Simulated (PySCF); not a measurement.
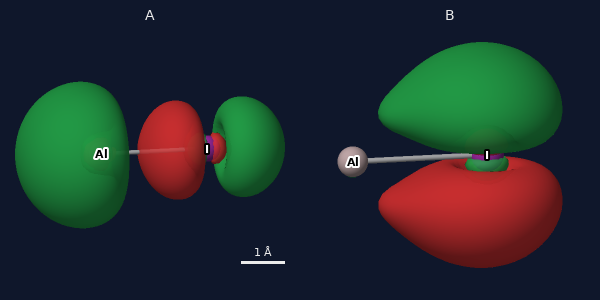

The picture shows: AlI. Two frontier orbitals, each drawn at the value that holds 80 % of its norm (green and red are the two phases), in no order; of a degenerate pair one member is drawn.

Core potentials replace the inner electrons of I.

Computed with PySCF 2.14.0, PBE0/def2-TZVPP, non-relativistic Hamiltonian with scalar-relativistic core potentials where named, at a bond length of 2.558 Å.

### Label each orbital by symmetry, say whether it is occupied, and order them by energy.

Orbital B: π, occupied, −7.72 eV; mainly on I (95 %).
Orbital A: σ, occupied, −6.76 eV; shared between the atoms (Al 65 %, I 35 %).
